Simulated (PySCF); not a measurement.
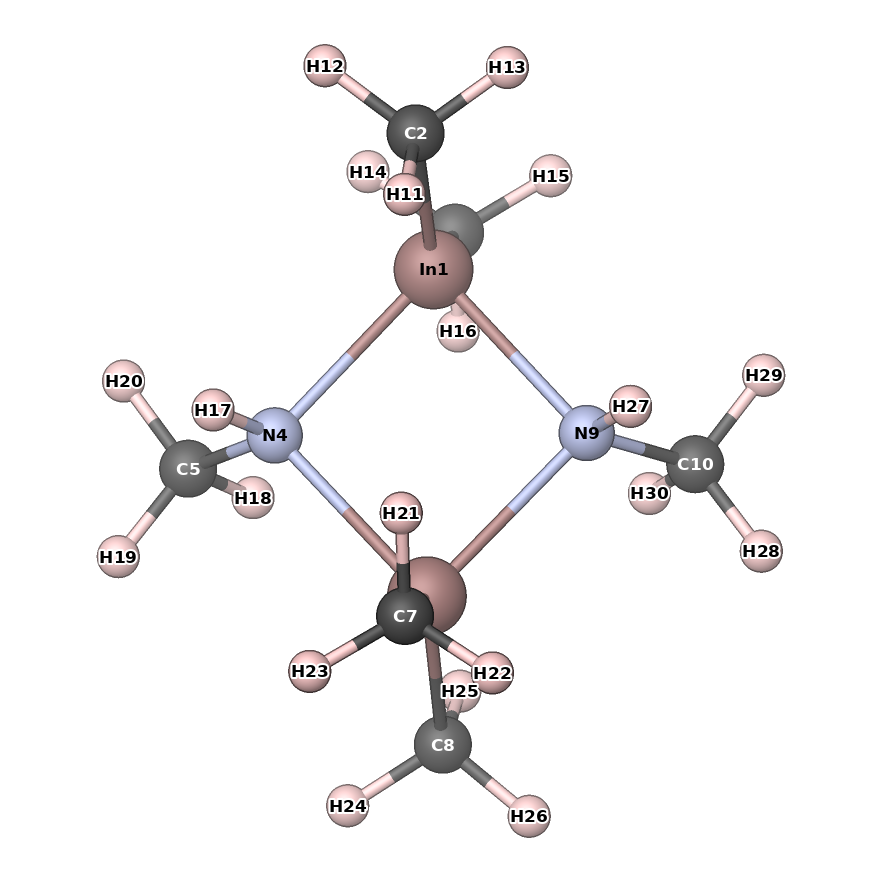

In6 lies behind C7. The molecule seen nearly along the C7–In6 bond, C7 in front. Depth is shown by fading: the farther an atom, the more it takes the colour of the background. Computed geometry: PBE0-D3(BJ)/def2-SVP optimisation. No frequency run is at hand to confirm it as a minimum.

> What is the torsion angle H21–C7–In6–N4? The sign is positive where the front bond must turn clockwise to cover the back bond.

−46°, synclinal (gauche). The bonds about C7–In6 are staggered.

The PBE0-D3(BJ)/def2-SVP geometry optimisation behind this (30 atoms in its input) took 4 min (wall time) on 2 threads of Intel Xeon 6975P-C, with a peak memory of 2.1 GiB. The host was shared with other jobs.
